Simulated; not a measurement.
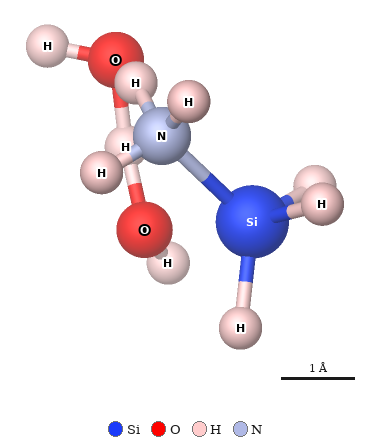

*The starting structure (ball-and-stick view, seen at a tilt).*

Bond lengths as drawn: H–N 1.02 to 1.25 Å, H–O 0.97 to 1.23 Å, H–Si 1.49 to 1.53 Å and N–Si 1.88 Å.

Molecular dynamics of SiNH9O2 (part 1 of 5)

- system: SiNH9O2
- method: RKS r2SCAN-D4/6-31G*

It belongs to a series of runs on one base structure; here: dynamics from the highest image of the converged band.

**Output**
```
Engine: dft, aarch64-unknown-linux-gnu
Functional definition: r2SCAN
  parameter k0 = 0.174
  parameter k1 = 0.065
  parameter a1 = 4.9479
  exchange = r2scan_x(k0 = k0, k1 = k1, a1 = a1)
  correlation = r2scan_c
1076 factors; their error is unknown
mean field evaluation 1: about -13593.9883 eV, gradient 7.4e1 eV
mean field evaluation 2: about -13580.5052 eV, gradient 1.1e2 eV
mean field evaluation 4: about -13603.6092 eV, gradient 4.4e0 eV
mean field evaluation 8: about -13603.6451 eV, gradient 1.4e-1 eV
mean field evaluation 16: about -13603.5825 eV, gradient 5.0e-5 eV
mean field -13603.58251548 eV, -499.9224366044 hartree, gradient 5.0e-5 eV, S^2 0.000000; 0 other end points of the search recorded, 0 dependent functions left out
the calculation of the forces begins
reference -13603.58252429 eV, -499.9224369282 hartree; 23, 23 occupied and 59, 59 virtual orbitals, 1076 factors
md step     0: t =     0.00 fs  T =   100.0 K  F+E_penalty+E_count = -13603.63815799 eV  E_kin = 0.142186 eV  conserved = -13603.49597199 eV  (26 SCF iters)
these checks for a lower state are left out or cut short: starts, cluster_reference, orbital_swaps, neighbouring_geometries, increment
1076 factors; their error is unknown
mean field -13603.58019353 eV, -499.9223512743 hartree, gradient 6.1e-6 eV, S^2 0.000000; 0 other end points of the search recorded, 0 dependent functions left out
the calculation of the forces begins
reference -13603.58020233 eV, -499.9223515979 hartree; 23, 23 occupied and 59, 59 virtual orbitals, 1076 factors
md step     1: t =     0.50 fs  T =    98.4 K  F+E_penalty+E_count = -13603.63584171 eV  E_kin = 0.139909 eV  conserved = -13603.49593295 eV  (30 SCF iters)
[... from here on the SCF iterations and repeated set-up lines of each step are left out, up to the last step ...]
md step     2: t =     1.00 fs  T =    94.0 K  F+E_penalty+E_count = -13603.62950999 eV  E_kin = 0.133676 eV  conserved = -13603.49583443 eV  (31 SCF iters)
md step     3: t =     1.50 fs  T =    87.9 K  F+E_penalty+E_count = -13603.62067811 eV  E_kin = 0.124963 eV  conserved = -13603.49571496 eV  (31 SCF iters)
md step     4: t =     2.00 fs  T =    81.3 K  F+E_penalty+E_count = -13603.61119256 eV  E_kin = 0.115571 eV  conserved = -13603.49562129 eV  (30 SCF iters)
md step     5: t =     2.50 fs  T =    75.2 K  F+E_penalty+E_count = -13603.60251289 eV  E_kin = 0.106928 eV  conserved = -13603.49558446 eV  (30 SCF iters)
md step     6: t =     3.00 fs  T =    70.1 K  F+E_penalty+E_count = -13603.59523903 eV  E_kin = 0.099637 eV  conserved = -13603.49560191 eV  (31 SCF iters)
md step     7: t =     3.50 fs  T =    65.8 K  F+E_penalty+E_count = -13603.58914462 eV  E_kin = 0.093503 eV  conserved = -13603.49564121 eV  (30 SCF iters)
md step     8: t =     4.00 fs  T =    61.9 K  F+E_penalty+E_count = -13603.58366010 eV  E_kin = 0.087998 eV  conserved = -13603.49566256 eV  (30 SCF iters)
md step     9: t =     4.50 fs  T =    58.3 K  F+E_penalty+E_count = -13603.57847884 eV  E_kin = 0.082837 eV  conserved = -13603.49564174 eV  (30 SCF iters)
md step    10: t =     5.00 fs  T =    55.1 K  F+E_penalty+E_count = -13603.57393322 eV  E_kin = 0.078353 eV  conserved = -13603.49558068 eV  (31 SCF iters)
md step    11: t =     5.50 fs  T =    53.1 K  F+E_penalty+E_count = -13603.57097403 eV  E_kin = 0.075471 eV  conserved = -13603.49550279 eV  (30 SCF iters)
md step    12: t =     6.00 fs  T =    53.0 K  F+E_penalty+E_count = -13603.57081931 eV  E_kin = 0.075380 eV  conserved = -13603.49543926 eV  (30 SCF iters)
md step    13: t =     6.50 fs  T =    55.6 K  F+E_penalty+E_count = -13603.57447388 eV  E_kin = 0.079059 eV  conserved = -13603.49541531 eV  (30 SCF iters)
md step    14: t =     7.00 fs  T =    61.1 K  F+E_penalty+E_count = -13603.58232740 eV  E_kin = 0.086884 eV  conserved = -13603.49544341 eV  (30 SCF iters)
md step    15: t =     7.50 fs  T =    69.2 K  F+E_penalty+E_count = -13603.59396187 eV  E_kin = 0.098442 eV  conserved = -13603.49551983 eV  (29 SCF iters)
md step    16: t =     8.00 fs  T =    79.2 K  F+E_penalty+E_count = -13603.60821654 eV  E_kin = 0.112590 eV  conserved = -13603.49562684 eV  (30 SCF iters)
md step    17: t =     8.50 fs  T =    89.8 K  F+E_penalty+E_count = -13603.62347485 eV  E_kin = 0.127736 eV  conserved = -13603.49573914 eV  (29 SCF iters)
md step    18: t =     9.00 fs  T =   100.0 K  F+E_penalty+E_count = -13603.63807215 eV  E_kin = 0.142239 eV  conserved = -13603.49583296 eV  (29 SCF iters)
md step    19: t =     9.50 fs  T =   108.9 K  F+E_penalty+E_count = -13603.65067917 eV  E_kin = 0.154784 eV  conserved = -13603.49589543 eV  (30 SCF iters)
md step    20: t =    10.00 fs  T =   115.7 K  F+E_penalty+E_count = -13603.66051018 eV  E_kin = 0.164579 eV  conserved = -13603.49593135 eV  (30 SCF iters)
md step    21: t =    10.50 fs  T =   120.5 K  F+E_penalty+E_count = -13603.66725567 eV  E_kin = 0.171295 eV  conserved = -13603.49596076 eV  (29 SCF iters)
md step    22: t =    11.00 fs  T =   122.9 K  F+E_penalty+E_count = -13603.67077711 eV  E_kin = 0.174772 eV  conserved = -13603.49600537 eV  (29 SCF iters)
md step    23: t =    11.50 fs  T =   122.9 K  F+E_penalty+E_count = -13603.67078004 eV  E_kin = 0.174713 eV  conserved = -13603.49606688 eV  (29 SCF iters)
md step    24: t =    12.00 fs  T =   120.0 K  F+E_penalty+E_count = -13603.66677595 eV  E_kin = 0.170660 eV  conserved = -13603.49611590 eV  (29 SCF iters)
md step    25: t =    12.50 fs  T =   114.2 K  F+E_penalty+E_count = -13603.65849956 eV  E_kin = 0.162398 eV  conserved = -13603.49610205 eV  (29 SCF iters)
md step    26: t =    13.00 fs  T =   105.9 K  F+E_penalty+E_count = -13603.64662263 eV  E_kin = 0.150636 eV  conserved = -13603.49598711 eV  (29 SCF iters)
md step    27: t =    13.50 fs  T =    96.7 K  F+E_penalty+E_count = -13603.63328512 eV  E_kin = 0.137507 eV  conserved = -13603.49577774 eV  (29 SCF iters)
md step    28: t =    14.00 fs  T =    88.9 K  F+E_penalty+E_count = -13603.62195724 eV  E_kin = 0.126422 eV  conserved = -13603.49553548 eV  (29 SCF iters)
md step    29: t =    14.50 fs  T =    85.2 K  F+E_penalty+E_count = -13603.61650008 eV  E_kin = 0.121149 eV  conserved = -13603.49535095 eV  (30 SCF iters)
md step    30: t =    15.00 fs  T =    87.6 K  F+E_penalty+E_count = -13603.61980492 eV  E_kin = 0.124507 eV  conserved = -13603.49529808 eV  (30 SCF iters)
md step    31: t =    15.50 fs  T =    96.6 K  F+E_penalty+E_count = -13603.63268571 eV  E_kin = 0.137289 eV  conserved = -13603.49539651 eV  (30 SCF iters)
md step    32: t =    16.00 fs  T =   111.1 K  F+E_penalty+E_count = -13603.65358380 eV  E_kin = 0.157980 eV  conserved = -13603.49560399 eV  (30 SCF iters)
md step    33: t =    16.50 fs  T =   129.0 K  F+E_penalty+E_count = -13603.67920415 eV  E_kin = 0.183363 eV  conserved = -13603.49584163 eV  (30 SCF iters)
md step    34: t =    17.00 fs  T =   147.5 K  F+E_penalty+E_count = -13603.70571534 eV  E_kin = 0.209681 eV  conserved = -13603.49603405 eV  (30 SCF iters)
md step    35: t =    17.50 fs  T =   164.4 K  F+E_penalty+E_count = -13603.72991787 eV  E_kin = 0.233778 eV  conserved = -13603.49613961 eV  (30 SCF iters)
md step    36: t =    18.00 fs  T =   178.5 K  F+E_penalty+E_count = -13603.74993271 eV  E_kin = 0.253779 eV  conserved = -13603.49615407 eV  (30 SCF iters)
md step    37: t =    18.50 fs  T =   189.3 K  F+E_penalty+E_count = -13603.76532359 eV  E_kin = 0.269227 eV  conserved = -13603.49609688 eV  (27 SCF iters)
md step    38: t =    19.00 fs  T =   197.5 K  F+E_penalty+E_count = -13603.77682878 eV  E_kin = 0.280832 eV  conserved = -13603.49599713 eV  (30 SCF iters)
md step    39: t =    19.50 fs  T =   204.0 K  F+E_penalty+E_count = -13603.78591516 eV  E_kin = 0.290030 eV  conserved = -13603.49588561 eV  (30 SCF iters)
md step    40: t =    20.00 fs  T =   209.9 K  F+E_penalty+E_count = -13603.79427802 eV  E_kin = 0.298485 eV  conserved = -13603.49579318 eV  (31 SCF iters)
md step    41: t =    20.50 fs  T =   216.3 K  F+E_penalty+E_count = -13603.80333588 eV  E_kin = 0.307589 eV  conserved = -13603.49574671 eV  (30 SCF iters)
md step    42: t =    21.00 fs  T =   223.7 K  F+E_penalty+E_count = -13603.81379757 eV  E_kin = 0.318037 eV  conserved = -13603.49576018 eV  (30 SCF iters)
md step    43: t =    21.50 fs  T =   231.8 K  F+E_penalty+E_count = -13603.82544158 eV  E_kin = 0.329615 eV  conserved = -13603.49582619 eV  (31 SCF iters)
md step    44: t =    22.00 fs  T =   240.0 K  F+E_penalty+E_count = -13603.83722662 eV  E_kin = 0.341308 eV  conserved = -13603.49591852 eV  (30 SCF iters)
md step    45: t =    22.50 fs  T =   247.3 K  F+E_penalty+E_count = -13603.84769940 eV  E_kin = 0.351695 eV  conserved = -13603.49600439 eV  (30 SCF iters)
md step    46: t =    23.00 fs  T =   252.8 K  F+E_penalty+E_count = -13603.85550413 eV  E_kin = 0.359443 eV  conserved = -13603.49606115 eV  (30 SCF iters)
md step    47: t =    23.50 fs  T =   255.8 K  F+E_penalty+E_count = -13603.85975273 eV  E_kin = 0.363670 eV  conserved = -13603.49608279 eV  (29 SCF iters)
md step    48: t =    24.00 fs  T =   256.1 K  F+E_penalty+E_count = -13603.86014554 eV  E_kin = 0.364071 eV  conserved = -13603.49607486 eV  (29 SCF iters)
md step    49: t =    24.50 fs  T =   253.8 K  F+E_penalty+E_count = -13603.85690939 eV  E_kin = 0.360866 eV  conserved = -13603.49604371 eV  (29 SCF iters)
md step    50: t =    25.00 fs  T =   249.5 K  F+E_penalty+E_count = -13603.85071748 eV  E_kin = 0.354732 eV  conserved = -13603.49598554 eV  (29 SCF iters)
md step    51: t =    25.50 fs  T =   243.9 K  F+E_penalty+E_count = -13603.84272722 eV  E_kin = 0.346838 eV  conserved = -13603.49588935 eV  (29 SCF iters)
md step    52: t =    26.00 fs  T =   238.4 K  F+E_penalty+E_count = -13603.83471256 eV  E_kin = 0.338964 eV  conserved = -13603.49574845 eV  (29 SCF iters)
md step    53: t =    26.50 fs  T =   234.6 K  F+E_penalty+E_count = -13603.82911056 eV  E_kin = 0.333532 eV  conserved = -13603.49557826 eV  (29 SCF iters)
md step    54: t =    27.00 fs  T =   234.4 K  F+E_penalty+E_count = -13603.82872703 eV  E_kin = 0.333300 eV  conserved = -13603.49542728 eV  (29 SCF iters)
md step    55: t =    27.50 fs  T =   239.5 K  F+E_penalty+E_count = -13603.83596784 eV  E_kin = 0.340604 eV  conserved = -13603.49536422 eV  (29 SCF iters)
md step    56: t =    28.00 fs  T =   250.6 K  F+E_penalty+E_count = -13603.85179634 eV  E_kin = 0.356354 eV  conserved = -13603.49544282 eV  (28 SCF iters)
md step    57: t =    28.50 fs  T =   266.8 K  F+E_penalty+E_count = -13603.87494857 eV  E_kin = 0.379286 eV  conserved = -13603.49566285 eV  (29 SCF iters)
md step    58: t =    29.00 fs  T =   285.5 K  F+E_penalty+E_count = -13603.90195899 eV  E_kin = 0.405996 eV  conserved = -13603.49596276 eV  (28 SCF iters)
md step    59: t =    29.50 fs  T =   303.7 K  F+E_penalty+E_count = -13603.92810224 eV  E_kin = 0.431851 eV  conserved = -13603.49625135 eV  (29 SCF iters)
md step    60: t =    30.00 fs  T =   318.1 K  F+E_penalty+E_count = -13603.94878823 eV  E_kin = 0.452335 eV  conserved = -13603.49645281 eV  (29 SCF iters)
md step    61: t =    30.50 fs  T =   326.5 K  F+E_penalty+E_count = -13603.96075494 eV  E_kin = 0.464225 eV  conserved = -13603.49652969 eV  (29 SCF iters)
md step    62: t =    31.00 fs  T =   327.9 K  F+E_penalty+E_count = -13603.96269631 eV  E_kin = 0.466217 eV  conserved = -13603.49647916 eV  (29 SCF iters)
md step    63: t =    31.50 fs  T =   322.8 K  F+E_penalty+E_count = -13603.95534485 eV  E_kin = 0.459024 eV  conserved = -13603.49632124 eV  (29 SCF iters)
md step    64: t =    32.00 fs  T =   313.0 K  F+E_penalty+E_count = -13603.94116894 eV  E_kin = 0.445077 eV  conserved = -13603.49609163 eV  (29 SCF iters)
md step    65: t =    32.50 fs  T =   301.0 K  F+E_penalty+E_count = -13603.92379631 eV  E_kin = 0.427957 eV  conserved = -13603.49583893 eV  (29 SCF iters)
md step    66: t =    33.00 fs  T =   289.5 K  F+E_penalty+E_count = -13603.90723244 eV  E_kin = 0.411615 eV  conserved = -13603.49561772 eV  (30 SCF iters)
md step    67: t =    33.50 fs  T =   281.0 K  F+E_penalty+E_count = -13603.89498576 eV  E_kin = 0.399507 eV  conserved = -13603.49547849 eV  (30 SCF iters)
md step    68: t =    34.00 fs  T =   277.0 K  F+E_penalty+E_count = -13603.88926842 eV  E_kin = 0.393812 eV  conserved = -13603.49545647 eV  (29 SCF iters)
md step    69: t =    34.50 fs  T =   277.7 K  F+E_penalty+E_count = -13603.89046004 eV  E_kin = 0.394901 eV  conserved = -13603.49555941 eV  (29 SCF iters)
md step    70: t =    35.00 fs  T =   282.2 K  F+E_penalty+E_count = -13603.89700717 eV  E_kin = 0.401246 eV  conserved = -13603.49576164 eV  (29 SCF iters)
md step    71: t =    35.50 fs  T =   288.3 K  F+E_penalty+E_count = -13603.90586898 eV  E_kin = 0.409869 eV  conserved = -13603.49600012 eV  (29 SCF iters)
md step    72: t =    36.00 fs  T =   293.5 K  F+E_penalty+E_count = -13603.91354054 eV  E_kin = 0.417359 eV  conserved = -13603.49618156 eV  (29 SCF iters)
md step    73: t =    36.50 fs  T =   296.3 K  F+E_penalty+E_count = -13603.91750815 eV  E_kin = 0.421299 eV  conserved = -13603.49620879 eV  (29 SCF iters)
md step    74: t =    37.00 fs  T =   296.6 K  F+E_penalty+E_count = -13603.91769713 eV  E_kin = 0.421666 eV  conserved = -13603.49603148 eV  (29 SCF iters)
md step    75: t =    37.50 fs  T =   296.4 K  F+E_penalty+E_count = -13603.91713907 eV  E_kin = 0.421437 eV  conserved = -13603.49570176 eV  (29 SCF iters)
md step    76: t =    38.00 fs  T =   299.4 K  F+E_penalty+E_count = -13603.92105902 eV  E_kin = 0.425671 eV  conserved = -13603.49538819 eV  (27 SCF iters)
md step    77: t =    38.50 fs  T =   308.7 K  F+E_penalty+E_count = -13603.93426509 eV  E_kin = 0.438965 eV  conserved = -13603.49529985 eV  (29 SCF iters)
md step    78: t =    39.00 fs  T =   325.3 K  F+E_penalty+E_count = -13603.95802707 eV  E_kin = 0.462482 eV  conserved = -13603.49554496 eV  (29 SCF iters)
md step    79: t =    39.50 fs  T =   346.4 K  F+E_penalty+E_count = -13603.98851076 eV  E_kin = 0.492473 eV  conserved = -13603.49603776 eV  (29 SCF iters)
md step    80: t =    40.00 fs  T =   366.8 K  F+E_penalty+E_count = -13604.01808211 eV  E_kin = 0.521532 eV  conserved = -13603.49654984 eV  (29 SCF iters)
md step    81: t =    40.50 fs  T =   381.1 K  F+E_penalty+E_count = -13604.03872872 eV  E_kin = 0.541867 eV  conserved = -13603.49686206 eV  (28 SCF iters)
md step    82: t =    41.00 fs  T =   385.8 K  F+E_penalty+E_count = -13604.04541519 eV  E_kin = 0.548537 eV  conserved = -13603.49687770 eV  (29 SCF iters)
md step    83: t =    41.50 fs  T =   380.5 K  F+E_penalty+E_count = -13604.03765326 eV  E_kin = 0.541019 eV  conserved = -13603.49663390 eV  (29 SCF iters)
md step    84: t =    42.00 fs  T =   367.7 K  F+E_penalty+E_count = -13604.01904577 eV  E_kin = 0.522804 eV  conserved = -13603.49624222 eV  (30 SCF iters)
md step    85: t =    42.50 fs  T =   351.5 K  F+E_penalty+E_count = -13603.99561929 eV  E_kin = 0.499793 eV  conserved = -13603.49582585 eV  (30 SCF iters)
md step    86: t =    43.00 fs  T =   336.5 K  F+E_penalty+E_count = -13603.97389218 eV  E_kin = 0.478407 eV  conserved = -13603.49548472 eV  (30 SCF iters)
md step    87: t =    43.50 fs  T =   326.3 K  F+E_penalty+E_count = -13603.95925540 eV  E_kin = 0.463970 eV  conserved = -13603.49528570 eV  (29 SCF iters)
md step    88: t =    44.00 fs  T =   323.2 K  F+E_penalty+E_count = -13603.95485989 eV  E_kin = 0.459593 eV  conserved = -13603.49526663 eV  (29 SCF iters)
md step    89: t =    44.50 fs  T =   327.4 K  F+E_penalty+E_count = -13603.96100044 eV  E_kin = 0.465564 eV  conserved = -13603.49543655 eV  (29 SCF iters)
md step    90: t =    45.00 fs  T =   337.0 K  F+E_penalty+E_count = -13603.97499790 eV  E_kin = 0.479228 eV  conserved = -13603.49576978 eV  (29 SCF iters)
md step    91: t =    45.50 fs  T =   348.5 K  F+E_penalty+E_count = -13603.99168890 eV  E_kin = 0.495500 eV  conserved = -13603.49618874 eV  (29 SCF iters)
md step    92: t =    46.00 fs  T =   357.4 K  F+E_penalty+E_count = -13604.00473803 eV  E_kin = 0.508183 eV  conserved = -13603.49655485 eV  (29 SCF iters)
md step    93: t =    46.50 fs  T =   360.2 K  F+E_penalty+E_count = -13604.00885404 eV  E_kin = 0.512162 eV  conserved = -13603.49669170 eV  (29 SCF iters)
md step    94: t =    47.00 fs  T =   355.9 K  F+E_penalty+E_count = -13604.00247244 eV  E_kin = 0.506006 eV  conserved = -13603.49646629 eV  (29 SCF iters)
md step    95: t =    47.50 fs  T =   347.2 K  F+E_penalty+E_count = -13603.98961755 eV  E_kin = 0.493703 eV  conserved = -13603.49591459 eV  (27 SCF iters)
md step    96: t =    48.00 fs  T =   340.2 K  F+E_penalty+E_count = -13603.97910478 eV  E_kin = 0.483788 eV  conserved = -13603.49531696 eV  (29 SCF iters)
md step    97: t =    48.50 fs  T =   341.2 K  F+E_penalty+E_count = -13603.98015727 eV  E_kin = 0.485079 eV  conserved = -13603.49507810 eV  (29 SCF iters)
md step    98: t =    49.00 fs  T =   352.3 K  F+E_penalty+E_count = -13603.99638434 eV  E_kin = 0.500967 eV  conserved = -13603.49541752 eV  (29 SCF iters)
md step    99: t =    49.50 fs  T =   370.3 K  F+E_penalty+E_count = -13604.02260205 eV  E_kin = 0.526445 eV  conserved = -13603.49615725 eV  (29 SCF iters)
md step   100: t =    50.00 fs  T =   387.2 K  F+E_penalty+E_count = -13604.04746501 eV  E_kin = 0.550603 eV  conserved = -13603.49686192 eV  (29 SCF iters)
md step   101: t =    50.50 fs  T =   395.8 K  F+E_penalty+E_count = -13604.05992351 eV  E_kin = 0.562743 eV  conserved = -13603.49718003 eV  (29 SCF iters)
md step   102: t =    51.00 fs  T =   392.2 K  F+E_penalty+E_count = -13604.05462412 eV  E_kin = 0.557587 eV  conserved = -13603.49703675 eV  (29 SCF iters)
md step   103: t =    51.50 fs  T =   377.5 K  F+E_penalty+E_count = -13604.03330227 eV  E_kin = 0.536724 eV  conserved = -13603.49657780 eV  (29 SCF iters)
md step   104: t =    52.00 fs  T =   356.4 K  F+E_penalty+E_count = -13604.00276354 eV  E_kin = 0.506746 eV  conserved = -13603.49601750 eV  (29 SCF iters)
md step   105: t =    52.50 fs  T =   334.8 K  F+E_penalty+E_count = -13603.97162894 eV  E_kin = 0.476096 eV  conserved = -13603.49553246 eV  (29 SCF iters)
md step   106: t =    53.00 fs  T =   318.1 K  F+E_penalty+E_count = -13603.94750420 eV  E_kin = 0.452273 eV  conserved = -13603.49523125 eV  (29 SCF iters)
md step   107: t =    53.50 fs  T =   309.5 K  F+E_penalty+E_count = -13603.93516180 eV  E_kin = 0.439999 eV  conserved = -13603.49516287 eV  (29 SCF iters)
md step   108: t =    54.00 fs  T =   309.7 K  F+E_penalty+E_count = -13603.93568887 eV  E_kin = 0.440358 eV  conserved = -13603.49533094 eV  (29 SCF iters)
md step   109: t =    54.50 fs  T =   317.0 K  F+E_penalty+E_count = -13603.94642444 eV  E_kin = 0.450728 eV  conserved = -13603.49569626 eV  (29 SCF iters)
md step   110: t =    55.00 fs  T =   327.4 K  F+E_penalty+E_count = -13603.96164826 eV  E_kin = 0.465481 eV  conserved = -13603.49616723 eV  (29 SCF iters)
md step   111: t =    55.50 fs  T =   335.9 K  F+E_penalty+E_count = -13603.97412978 eV  E_kin = 0.477537 eV  conserved = -13603.49659267 eV  (29 SCF iters)
md step   112: t =    56.00 fs  T =   338.1 K  F+E_penalty+E_count = -13603.97757673 eV  E_kin = 0.480794 eV  conserved = -13603.49678231 eV  (29 SCF iters)
md step   113: t =    56.50 fs  T =   332.7 K  F+E_penalty+E_count = -13603.96957031 eV  E_kin = 0.472987 eV  conserved = -13603.49658291 eV  (29 SCF iters)
md step   114: t =    57.00 fs  T =   321.9 K  F+E_penalty+E_count = -13603.95375496 eV  E_kin = 0.457750 eV  conserved = -13603.49600525 eV  (27 SCF iters)
md step   115: t =    57.50 fs  T =   312.3 K  F+E_penalty+E_count = -13603.93940387 eV  E_kin = 0.444088 eV  conserved = -13603.49531623 eV  (29 SCF iters)
```

The r2SCAN-D4/6-31G* dynamics run behind this (13 atoms in its input) needed 6.9 min of wall time on 2 threads of Arm Neoverse V2, with a peak memory of 0.14 GiB. Command: `dft run input.yaml --threads 2 --pin off --max-ram 3072MiB --backend cpu --events-out ev --progress --plain --runs-dir out`. The host was shared, so the time is rough. The program was a development build.
